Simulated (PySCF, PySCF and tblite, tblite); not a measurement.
# C5H7F3: conformers and averaged spectra, part 2 of 4

PySCF and tblite. Atoms count from 0. The steps go on from the part before.

## 4. Shieldings, conformer 1: WP04/pcSseg-1 in dimethylsulfoxide

The job: settings as JSON, then the geometry in Å.

```
{"job": {"xc": "WP04", "basis": "pcSseg-1", "solvent": "dimethylsulfoxide", "kind": "nmr", "pop": true}, "charge": 0, "multiplicity": 1}
C     -2.479669     0.453179    -0.402100
C     -1.181354     0.340204     0.312129
F     -1.078851     1.202347     1.347518
C     -0.174804    -0.475523     0.035355
C      1.116426    -0.502800     0.790983
F      1.389625    -1.794374     1.207626
C      2.297506    -0.066717    -0.085504
F      2.156470     1.246904    -0.434999
H     -2.533797    -0.264025    -1.213691
H     -3.297304     0.278139     0.296317
H     -2.591849     1.461855    -0.798507
H     -0.260603    -1.168305    -0.785600
H      1.062860     0.116842     1.693715
H      3.238132    -0.166742     0.465085
H      2.332799    -0.652995    -1.009554
```

Standard output:

```text
coarse grid: 13032 points
cycle   1  E = -503.8622052607  dE =  8.604e-01  |g| = 1.221e+00  |ddm| = 3.395e+00
cycle   2  E = -503.6002335001  dE =  2.620e-01  |g| = 1.807e+00  |ddm| = 1.849e+00
cycle   3  E = -504.0746579245  dE = -4.744e-01  |g| = 1.684e-01  |ddm| = 1.239e+00
cycle   4  E = -504.0806812823  dE = -6.023e-03  |g| = 4.291e-02  |ddm| = 1.475e-01
cycle   5  E = -504.0810783143  dE = -3.970e-04  |g| = 1.363e-02  |ddm| = 3.555e-02
cycle   6  E = -504.0811069098  dE = -2.860e-05  |g| = 4.645e-03  |ddm| = 1.128e-02
cycle   7  E = -504.0811099358  dE = -3.026e-06  |g| = 1.066e-03  |ddm| = 3.137e-03
final grid: 128456 points
cycle   8  E = -504.1770389913  dE = -7.285e-05  |g| = 1.107e-02  |ddm| = 3.346e-02
cycle   9  E = -504.1770131928  dE =  2.580e-05  |g| = 1.693e-02  |ddm| = 1.674e-02
cycle  10  E = -504.1770630602  dE = -4.987e-05  |g| = 1.460e-03  |ddm| = 1.012e-02
cycle  11  E = -504.1770634435  dE = -3.832e-07  |g| = 2.490e-04  |ddm| = 1.101e-03
cycle  12  E = -504.1770634525  dE = -9.015e-09  |g| = 1.108e-04  |ddm| = 2.011e-04
cycle  13  E = -504.1770634548  dE = -2.332e-09  |g| = 3.455e-05  |ddm| = 9.568e-05
cycle  14  E = -504.1770634550  dE = -2.036e-10  |g| = 1.378e-05  |ddm| = 3.245e-05
converged SCF energy = -504.1770634550

GIAO shielding tensors (ppm)
atom      isotropic    diamagn.    paramagn.     s11        s22        s33       span
  0 C      153.128     249.851     -96.723    138.701    144.381    176.301     37.601
  1 C       -1.597     253.627    -255.225    -99.909     40.391     54.725    154.634
  2 F      278.385     481.579    -203.193    170.961    281.892    382.303    211.342
  3 C       62.980     261.167    -198.187    -30.297     91.261    127.977    158.274
  4 C       84.150     246.198    -162.048     49.396     62.593    140.462     91.067
  5 F      393.792     475.091     -81.299    358.356    396.224    426.797     68.441
  6 C       87.347     242.026    -154.678     57.031     66.486    138.525     81.495
  7 F      424.231     479.494     -55.264    403.275    412.689    456.728     53.452
  8 H       29.863      30.117      -0.254     25.990     29.155     34.444      8.454
  9 H       29.664      26.936       2.728     26.138     27.628     35.226      9.088
 10 H       29.664      28.545       1.119     26.210     27.747     35.035      8.824
 11 H       26.787      34.999      -8.212     24.944     25.376     30.041      5.097
 12 H       26.153      31.046      -4.893     23.912     26.161     28.387      4.475
 13 H       26.899      26.205       0.694     23.544     27.200     29.952      6.409
 14 H       27.358      29.009      -1.651     24.336     27.226     30.512      6.177
```

It took 18 s on 1 thread of AMD EPYC 9R45, shared host.

In short: HOMO -8.67 eV, LUMO -2.14 eV; dipole 2.42 D.

The fields below are evaluated on a grid from the run's orbitals.

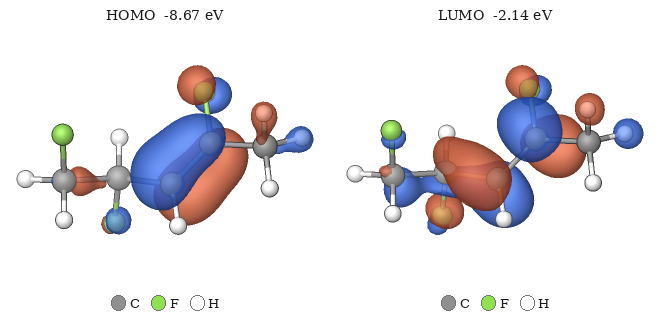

WP04/pcSseg-1 orbitals near the gap, drawn at the value that encloses 70 % of each; the two colours are the two signs.

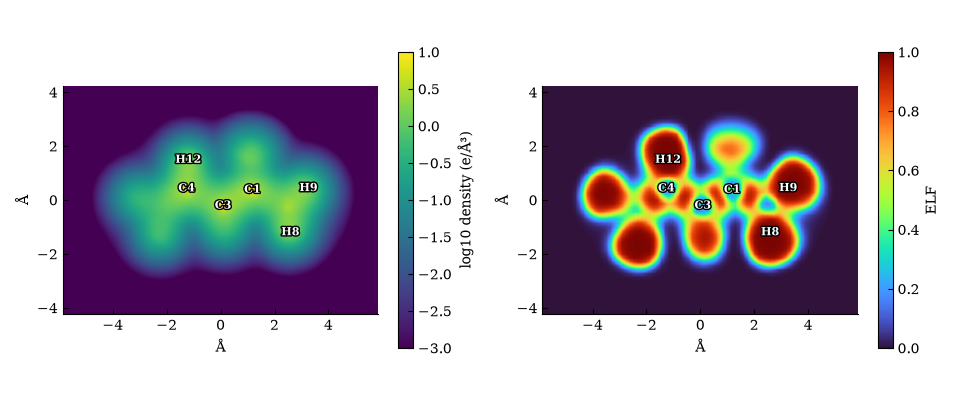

Density (left) and ELF (right) in a plane through or near 6 of the atoms.

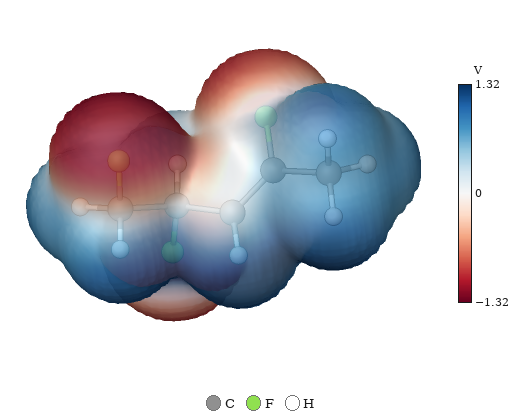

Electrostatic potential on the surface of density 0.002 e/bohr³; red is low, blue high. It runs from -1.20 V near F7 to 1.32 V near H11.

## 5. Single-point energy, conformer 1: B3LYP/def2-SVP in dimethylsulfoxide

Changed since step 4:

```diff
@@ -1,2 +1,2 @@
-{"job": {"xc": "WP04", "basis": "pcSseg-1", "solvent": "dimethylsulfoxide", "kind": "nmr", "pop": true}, "charge": 0, "multiplicity": 1}
+{"job": {"xc": "B3LYP", "basis": "def2-SVP", "solvent": "dimethylsulfoxide", "kind": "sp"}, "charge": 0, "multiplicity": 1}
 C     -2.479669     0.453179    -0.402100
```

Standard output:

```text
coarse grid: 13032 points
cycle   1  E = -493.6884824181  dE =  8.685e-01  |g| = 8.088e-01  |ddm| = 3.986e+00
cycle   2  E = -493.5863496813  dE =  1.021e-01  |g| = 1.138e+00  |ddm| = 1.720e+00
cycle   3  E = -493.7980804509  dE = -2.117e-01  |g| = 8.392e-02  |ddm| = 1.047e+00
cycle   4  E = -493.7995238555  dE = -1.443e-03  |g| = 2.924e-02  |ddm| = 1.020e-01
cycle   5  E = -493.7997276647  dE = -2.038e-04  |g| = 6.791e-03  |ddm| = 3.182e-02
cycle   6  E = -493.7997351270  dE = -7.462e-06  |g| = 2.994e-03  |ddm| = 8.084e-03
final grid: 128456 points
cycle   7  E = -493.8756030245  dE = -3.709e-05  |g| = 9.154e-03  |ddm| = 3.247e-02
cycle   8  E = -493.8755834537  dE =  1.957e-05  |g| = 1.409e-02  |ddm| = 1.911e-02
cycle   9  E = -493.8756181330  dE = -3.468e-05  |g| = 7.340e-04  |ddm| = 1.215e-02
cycle  10  E = -493.8756182466  dE = -1.136e-07  |g| = 2.689e-04  |ddm| = 9.114e-04
cycle  11  E = -493.8756182627  dE = -1.608e-08  |g| = 9.880e-05  |ddm| = 3.056e-04
cycle  12  E = -493.8756182650  dE = -2.299e-09  |g| = 1.729e-05  |ddm| = 9.648e-05
cycle  13  E = -493.8756182650  dE = -5.855e-11  |g| = 5.238e-06  |ddm| = 1.785e-05
converged SCF energy = -493.8756182650
```

Wall time 5 s (1 thread of AMD EPYC 9R45, shared host).

This run: HOMO -7.08 eV, LUMO 0.10 eV; dipole 2.17 D.

## 6. Shieldings, conformer 2: WP04/pcSseg-1 in dimethylsulfoxide

The job: settings as JSON, then the geometry in Å.

```
{"job": {"xc": "WP04", "basis": "pcSseg-1", "solvent": "dimethylsulfoxide", "kind": "nmr", "pop": false}, "charge": 0, "multiplicity": 1}
C      2.494822     0.142645    -0.276308
C      1.113303    -0.337958    -0.018374
F      0.865971    -1.556060    -0.566015
C      0.148959     0.270617     0.652563
C     -1.228283    -0.296989     0.819268
F     -1.767407     0.140523     2.010968
C     -2.154608     0.109713    -0.333251
F     -2.000445     1.431978    -0.653777
H      3.214077    -0.560364     0.142933
H      2.670106     0.197022    -1.350310
H      2.643211     1.121868     0.165216
H      0.314388     1.242854     1.083857
H     -1.209143    -1.393374     0.875789
H     -1.908069    -0.468677    -1.228265
H     -3.201296    -0.035807    -0.049512
```

Standard output:

```text
coarse grid: 13032 points
cycle   1  E = -503.8594795474  dE =  8.582e-01  |g| = 1.232e+00  |ddm| = 3.392e+00
cycle   2  E = -503.5815752911  dE =  2.779e-01  |g| = 1.845e+00  |ddm| = 1.966e+00
cycle   3  E = -504.0753599114  dE = -4.938e-01  |g| = 1.718e-01  |ddm| = 1.342e+00
cycle   4  E = -504.0815773510  dE = -6.217e-03  |g| = 4.381e-02  |ddm| = 1.526e-01
cycle   5  E = -504.0819894695  dE = -4.121e-04  |g| = 1.517e-02  |ddm| = 3.815e-02
cycle   6  E = -504.0820288728  dE = -3.940e-05  |g| = 6.280e-03  |ddm| = 1.472e-02
cycle   7  E = -504.0820368310  dE = -7.958e-06  |g| = 1.476e-03  |ddm| = 5.046e-03
final grid: 128456 points
cycle   8  E = -504.1762607083  dE = -7.161e-05  |g| = 1.193e-02  |ddm| = 3.394e-02
cycle   9  E = -504.1762290967  dE =  3.161e-05  |g| = 1.847e-02  |ddm| = 1.862e-02
cycle  10  E = -504.1762884742  dE = -5.938e-05  |g| = 1.557e-03  |ddm| = 1.137e-02
cycle  11  E = -504.1762889242  dE = -4.500e-07  |g| = 2.231e-04  |ddm| = 1.166e-03
cycle  12  E = -504.1762889319  dE = -7.699e-09  |g| = 1.030e-04  |ddm| = 1.820e-04
cycle  13  E = -504.1762889338  dE = -1.974e-09  |g| = 2.926e-05  |ddm| = 7.686e-05
cycle  14  E = -504.1762889339  dE = -1.215e-10  |g| = 1.254e-05  |ddm| = 2.405e-05
converged SCF energy = -504.1762889339

GIAO shielding tensors (ppm)
atom      isotropic    diamagn.    paramagn.     s11        s22        s33       span
  0 C      153.588     249.629     -96.040    139.438    144.815    176.512     37.074
  1 C        3.407     253.446    -250.039    -89.546     45.823     53.945    143.491
  2 F      278.398     482.199    -203.802    176.230    277.895    381.068    204.838
  3 C       63.551     259.848    -196.298    -31.471     94.122    128.001    159.472
  4 C       78.629     247.866    -169.237     47.911     64.506    123.469     75.558
  5 F      390.284     475.758     -85.474    341.001    400.573    429.277     88.276
  6 C       81.621     242.756    -161.135     53.641     69.223    121.999     68.359
  7 F      428.876     479.008     -50.131    413.518    417.691    455.421     41.903
  8 H       29.678      26.998       2.680     26.146     27.607     35.281      9.135
  9 H       29.708      28.800       0.908     26.252     27.772     35.099      8.848
 10 H       29.913      29.639       0.274     26.056     29.201     34.482      8.426
 11 H       26.632      34.285      -7.653     24.707     25.226     29.963      5.256
 12 H       26.263      31.009      -4.746     23.051     26.354     29.382      6.332
 13 H       27.132      29.808      -2.676     23.911     27.128     30.358      6.447
 14 H       26.716      26.448       0.267     23.167     26.539     30.440      7.273
```

Run time: 13 s. Hardware: 1 thread of AMD EPYC 9R45, shared host.

Key values: HOMO -8.55 eV, LUMO -1.92 eV; dipole 2.31 D.

## 7. Single-point energy, conformer 2: B3LYP/def2-SVP in dimethylsulfoxide

Changed since step 6:

```diff
@@ -1,2 +1,2 @@
-{"job": {"xc": "WP04", "basis": "pcSseg-1", "solvent": "dimethylsulfoxide", "kind": "nmr", "pop": false}, "charge": 0, "multiplicity": 1}
+{"job": {"xc": "B3LYP", "basis": "def2-SVP", "solvent": "dimethylsulfoxide", "kind": "sp"}, "charge": 0, "multiplicity": 1}
 C      2.494822     0.142645    -0.276308
```

Standard output:

```text
coarse grid: 13032 points
cycle   1  E = -493.6879858709  dE =  8.651e-01  |g| = 8.151e-01  |ddm| = 3.982e+00
cycle   2  E = -493.5805105475  dE =  1.075e-01  |g| = 1.160e+00  |ddm| = 2.020e+00
cycle   3  E = -493.7989677103  dE = -2.185e-01  |g| = 8.632e-02  |ddm| = 1.266e+00
cycle   4  E = -493.8004890414  dE = -1.521e-03  |g| = 2.894e-02  |ddm| = 1.102e-01
cycle   5  E = -493.8006871980  dE = -1.982e-04  |g| = 7.359e-03  |ddm| = 3.292e-02
cycle   6  E = -493.8006963803  dE = -9.182e-06  |g| = 3.546e-03  |ddm| = 9.631e-03
cycle   7  E = -493.8006989687  dE = -2.588e-06  |g| = 6.175e-04  |ddm| = 3.612e-03
final grid: 128456 points
cycle   8  E = -493.8752386731  dE = -3.857e-05  |g| = 8.046e-03  |ddm| = 3.201e-02
cycle   9  E = -493.8752260165  dE =  1.266e-05  |g| = 1.184e-02  |ddm| = 1.790e-02
cycle  10  E = -493.8752514777  dE = -2.546e-05  |g| = 8.080e-04  |ddm| = 1.125e-02
cycle  11  E = -493.8752516105  dE = -1.328e-07  |g| = 1.682e-04  |ddm| = 9.165e-04
cycle  12  E = -493.8752516147  dE = -4.169e-09  |g| = 9.646e-05  |ddm| = 2.271e-04
cycle  13  E = -493.8752516170  dE = -2.267e-09  |g| = 1.925e-05  |ddm| = 1.049e-04
cycle  14  E = -493.8752516171  dE = -7.856e-11  |g| = 6.269e-06  |ddm| = 2.062e-05
converged SCF energy = -493.8752516171
```

It took 5.2 s on 1 thread of AMD EPYC 9R45, shared host.

In short: HOMO -6.95 eV, LUMO 0.31 eV; dipole 2.20 D.

## 8. Shieldings, conformer 3: WP04/pcSseg-1 in dimethylsulfoxide

The job: settings as JSON, then the geometry in Å.

```
{"job": {"xc": "WP04", "basis": "pcSseg-1", "solvent": "dimethylsulfoxide", "kind": "nmr", "pop": false}, "charge": 0, "multiplicity": 1}
C      2.534289    -0.121603     0.650359
C      1.067127     0.039518     0.823979
F      0.643751    -0.310817     2.060952
C      0.182707     0.456738    -0.069000
C     -1.286754     0.591731     0.197809
F     -1.742401     1.740434    -0.419316
C     -2.065663    -0.606907    -0.352727
F     -3.298224    -0.697870     0.233516
H      3.058228     0.504775     1.371496
H      2.817500    -1.155711     0.843870
H      2.832132     0.156400    -0.354518
H      0.509929     0.739990    -1.055322
H     -1.497081     0.705578     1.268246
H     -2.224789    -0.496512    -1.429755
H     -1.535164    -1.537753    -0.130472
```

Standard output:

```text
coarse grid: 13032 points
cycle   1  E = -503.8601361765  dE =  8.607e-01  |g| = 1.231e+00  |ddm| = 3.389e+00
cycle   2  E = -503.5835736035  dE =  2.766e-01  |g| = 1.843e+00  |ddm| = 1.978e+00
cycle   3  E = -504.0754564241  dE = -4.919e-01  |g| = 1.744e-01  |ddm| = 1.352e+00
cycle   4  E = -504.0818981350  dE = -6.442e-03  |g| = 4.407e-02  |ddm| = 1.565e-01
cycle   5  E = -504.0822942578  dE = -3.961e-04  |g| = 1.746e-02  |ddm| = 3.858e-02
cycle   6  E = -504.0823525490  dE = -5.829e-05  |g| = 5.957e-03  |ddm| = 1.612e-02
cycle   7  E = -504.0823599569  dE = -7.408e-06  |g| = 1.640e-03  |ddm| = 4.938e-03
final grid: 128456 points
cycle   8  E = -504.1769719041  dE = -6.884e-05  |g| = 1.125e-02  |ddm| = 3.256e-02
cycle   9  E = -504.1769440305  dE =  2.787e-05  |g| = 1.727e-02  |ddm| = 1.784e-02
cycle  10  E = -504.1769968290  dE = -5.280e-05  |g| = 1.520e-03  |ddm| = 1.076e-02
cycle  11  E = -504.1769972536  dE = -4.245e-07  |g| = 2.422e-04  |ddm| = 1.122e-03
cycle  12  E = -504.1769972611  dE = -7.543e-09  |g| = 1.525e-04  |ddm| = 2.395e-04
cycle  13  E = -504.1769972659  dE = -4.802e-09  |g| = 3.731e-05  |ddm| = 1.190e-04
cycle  14  E = -504.1769972662  dE = -2.906e-10  |g| = 1.413e-05  |ddm| = 3.524e-05
converged SCF energy = -504.1769972662

GIAO shielding tensors (ppm)
atom      isotropic    diamagn.    paramagn.     s11        s22        s33       span
  0 C      153.460     249.774     -96.314    139.125    144.596    176.658     37.533
  1 C        1.628     253.855    -252.227    -92.327     42.592     54.620    146.947
  2 F      276.411     481.663    -205.253    172.056    275.477    381.699    209.643
  3 C       64.991     260.950    -195.959    -29.880     95.044    129.808    159.687
  4 C       77.721     245.609    -167.888     49.610     63.217    120.336     70.726
  5 F      386.046     476.028     -89.981    361.698    383.588    412.852     51.154
  6 C       80.970     247.349    -166.379     50.016     66.471    126.423     76.408
  7 F      412.109     471.515     -59.406    378.896    406.733    450.699     71.803
  8 H       29.689      26.784       2.905     26.195     27.660     35.212      9.018
  9 H       29.724      28.395       1.329     26.234     27.789     35.150      8.916
 10 H       29.962      30.173      -0.211     26.042     29.231     34.611      8.569
 11 H       26.904      35.114      -8.210     24.748     25.516     30.448      5.699
 12 H       25.968      30.529      -4.561     23.638     25.038     29.229      5.592
 13 H       26.839      29.208      -2.369     23.175     27.553     29.789      6.615
 14 H       27.215      30.877      -3.663     23.294     27.999     30.352      7.058
```

Run time: 13 s. Hardware: 1 thread of AMD EPYC 9R45, shared host.

Key values: HOMO -8.61 eV, LUMO -2.03 eV; dipole 4.79 D.

## 9. Single-point energy, conformer 3: B3LYP/def2-SVP in dimethylsulfoxide

Changed since step 8:

```diff
@@ -1,2 +1,2 @@
-{"job": {"xc": "WP04", "basis": "pcSseg-1", "solvent": "dimethylsulfoxide", "kind": "nmr", "pop": false}, "charge": 0, "multiplicity": 1}
+{"job": {"xc": "B3LYP", "basis": "def2-SVP", "solvent": "dimethylsulfoxide", "kind": "sp"}, "charge": 0, "multiplicity": 1}
 C      2.534289    -0.121603     0.650359
```

Standard output:

```text
coarse grid: 13032 points
cycle   1  E = -493.6866550980  dE =  8.686e-01  |g| = 8.185e-01  |ddm| = 3.967e+00
cycle   2  E = -493.5787109896  dE =  1.079e-01  |g| = 1.164e+00  |ddm| = 1.867e+00
cycle   3  E = -493.7984433212  dE = -2.197e-01  |g| = 8.693e-02  |ddm| = 1.153e+00
cycle   4  E = -493.7999879844  dE = -1.545e-03  |g| = 2.991e-02  |ddm| = 1.106e-01
cycle   5  E = -493.8001954790  dE = -2.075e-04  |g| = 8.214e-03  |ddm| = 3.427e-02
cycle   6  E = -493.8002073781  dE = -1.190e-05  |g| = 3.663e-03  |ddm| = 1.041e-02
cycle   7  E = -493.8002102623  dE = -2.884e-06  |g| = 7.062e-04  |ddm| = 3.791e-03
final grid: 128456 points
cycle   8  E = -493.8749662847  dE = -3.850e-05  |g| = 7.562e-03  |ddm| = 2.637e-02
cycle   9  E = -493.8749554749  dE =  1.081e-05  |g| = 1.101e-02  |ddm| = 1.623e-02
cycle  10  E = -493.8749777661  dE = -2.229e-05  |g| = 7.813e-04  |ddm| = 9.923e-03
cycle  11  E = -493.8749778875  dE = -1.214e-07  |g| = 1.503e-04  |ddm| = 8.725e-04
cycle  12  E = -493.8749778910  dE = -3.449e-09  |g| = 8.166e-05  |ddm| = 1.928e-04
cycle  13  E = -493.8749778926  dE = -1.586e-09  |g| = 2.006e-05  |ddm| = 9.335e-05
cycle  14  E = -493.8749778926  dE = -8.822e-11  |g| = 6.162e-06  |ddm| = 2.232e-05
converged SCF energy = -493.8749778926
```

Wall time 4.9 s (1 thread of AMD EPYC 9R45, shared host).

Key values: HOMO -7.00 eV, LUMO 0.22 eV; dipole 4.25 D.

## 10. Shieldings, conformer 4: WP04/pcSseg-1 in dimethylsulfoxide

The job: settings as JSON, then the geometry in Å.

```
{"job": {"xc": "WP04", "basis": "pcSseg-1", "solvent": "dimethylsulfoxide", "kind": "nmr", "pop": false}, "charge": 0, "multiplicity": 1}
C      2.482498    -0.111094    -0.249873
C      1.065832    -0.088047     0.200303
F      0.907791     0.555538     1.376624
C      0.018000    -0.612721    -0.421631
C     -1.392557    -0.569846     0.096472
F     -1.467290    -1.127056     1.359838
C     -1.951136     0.855341     0.199528
F     -2.114184     1.371403    -1.057980
H      2.573741    -0.616630    -1.204901
H      2.853319     0.909484    -0.339785
H      3.094232    -0.621435     0.493474
H      0.175527    -1.115777    -1.359984
H     -2.048471    -1.174378    -0.542006
H     -2.933013     0.841057     0.683051
H     -1.268704     1.512150     0.744958
```

Standard output:

```text
coarse grid: 13032 points
cycle   1  E = -503.8605726610  dE =  8.559e-01  |g| = 1.222e+00  |ddm| = 3.406e+00
cycle   2  E = -503.5980637030  dE =  2.625e-01  |g| = 1.808e+00  |ddm| = 1.872e+00
cycle   3  E = -504.0738021764  dE = -4.757e-01  |g| = 1.673e-01  |ddm| = 1.254e+00
cycle   4  E = -504.0797382648  dE = -5.936e-03  |g| = 4.314e-02  |ddm| = 1.470e-01
cycle   5  E = -504.0801494062  dE = -4.111e-04  |g| = 1.242e-02  |ddm| = 3.576e-02
cycle   6  E = -504.0801723362  dE = -2.293e-05  |g| = 4.832e-03  |ddm| = 1.071e-02
cycle   7  E = -504.0801756512  dE = -3.315e-06  |g| = 8.717e-04  |ddm| = 3.253e-03
final grid: 128456 points
cycle   8  E = -504.1730376054  dE = -7.033e-05  |g| = 1.242e-02  |ddm| = 4.114e-02
cycle   9  E = -504.1730030992  dE =  3.451e-05  |g| = 1.935e-02  |ddm| = 1.904e-02
cycle  10  E = -504.1730671764  dE = -6.408e-05  |g| = 1.577e-03  |ddm| = 1.173e-02
cycle  11  E = -504.1730676417  dE = -4.654e-07  |g| = 2.943e-04  |ddm| = 1.246e-03
cycle  12  E = -504.1730676504  dE = -8.634e-09  |g| = 2.065e-04  |ddm| = 3.398e-04
cycle  13  E = -504.1730676604  dE = -1.007e-08  |g| = 3.994e-05  |ddm| = 1.698e-04
cycle  14  E = -504.1730676608  dE = -3.381e-10  |g| = 1.393e-05  |ddm| = 3.267e-05
converged SCF energy = -504.1730676608

GIAO shielding tensors (ppm)
atom      isotropic    diamagn.    paramagn.     s11        s22        s33       span
  0 C      152.430     249.447     -97.018    137.272    143.538    176.480     39.207
  1 C       -4.006     252.690    -256.696   -102.094     38.644     51.432    153.526
  2 F      270.798     481.726    -210.927    162.482    260.603    389.310    226.828
  3 C       63.820     261.693    -197.873    -35.498     93.191    133.768    169.265
  4 C       83.034     243.818    -160.784     51.451     63.538    134.112     82.661
  5 F      388.653     478.517     -89.864    336.169    399.117    430.674     94.505
  6 C       86.576     244.175    -157.599     57.469     64.651    137.609     80.141
  7 F      426.064     477.298     -51.233    404.961    417.215    456.017     51.056
  8 H       29.891      29.428       0.463     26.056     29.071     34.544      8.488
  9 H       29.645      28.537       1.107     26.148     27.820     34.967      8.819
 10 H       29.621      27.286       2.335     26.156     27.619     35.089      8.933
 11 H       26.584      34.378      -7.794     24.231     26.019     29.502      5.271
 12 H       26.761      29.033      -2.272     24.363     26.251     29.670      5.306
 13 H       26.981      26.815       0.166     23.510     27.653     29.779      6.269
 14 H       26.844      30.723      -3.879     23.582     26.997     29.953      6.371
```

Wall time 13 s (1 thread of AMD EPYC 9R45, shared host).

Key values: HOMO -8.66 eV, LUMO -2.28 eV; dipole 2.48 D.

## 11. Single-point energy, conformer 4: B3LYP/def2-SVP in dimethylsulfoxide

Changed since step 10:

```diff
@@ -1,2 +1,2 @@
-{"job": {"xc": "WP04", "basis": "pcSseg-1", "solvent": "dimethylsulfoxide", "kind": "nmr", "pop": false}, "charge": 0, "multiplicity": 1}
+{"job": {"xc": "B3LYP", "basis": "def2-SVP", "solvent": "dimethylsulfoxide", "kind": "sp"}, "charge": 0, "multiplicity": 1}
 C      2.482498    -0.111094    -0.249873
```

Standard output:

```text
coarse grid: 13032 points
cycle   1  E = -493.6871159284  dE =  8.647e-01  |g| = 8.098e-01  |ddm| = 3.994e+00
cycle   2  E = -493.5838121430  dE =  1.033e-01  |g| = 1.141e+00  |ddm| = 1.855e+00
cycle   3  E = -493.7972623337  dE = -2.135e-01  |g| = 8.295e-02  |ddm| = 1.133e+00
cycle   4  E = -493.7986818220  dE = -1.419e-03  |g| = 2.914e-02  |ddm| = 1.021e-01
cycle   5  E = -493.7988882380  dE = -2.064e-04  |g| = 6.286e-03  |ddm| = 3.167e-02
cycle   6  E = -493.7988946554  dE = -6.417e-06  |g| = 2.991e-03  |ddm| = 7.802e-03
final grid: 128456 points
cycle   7  E = -493.8724711482  dE = -3.444e-05  |g| = 9.614e-03  |ddm| = 3.454e-02
cycle   8  E = -493.8724511573  dE =  1.999e-05  |g| = 1.462e-02  |ddm| = 2.090e-02
cycle   9  E = -493.8724879467  dE = -3.679e-05  |g| = 7.142e-04  |ddm| = 1.344e-02
cycle  10  E = -493.8724880567  dE = -1.100e-07  |g| = 1.874e-04  |ddm| = 8.258e-04
cycle  11  E = -493.8724880632  dE = -6.508e-09  |g| = 8.968e-05  |ddm| = 2.420e-04
cycle  12  E = -493.8724880651  dE = -1.962e-09  |g| = 2.099e-05  |ddm| = 9.773e-05
cycle  13  E = -493.8724880652  dE = -9.891e-11  |g| = 5.707e-06  |ddm| = 2.151e-05
converged SCF energy = -493.8724880652
```

It took 4.9 s on 1 thread of AMD EPYC 9R45, shared host.

Key values: HOMO -7.07 eV, LUMO -0.06 eV; dipole 2.28 D.

(Part 2 of 4 ends here.)
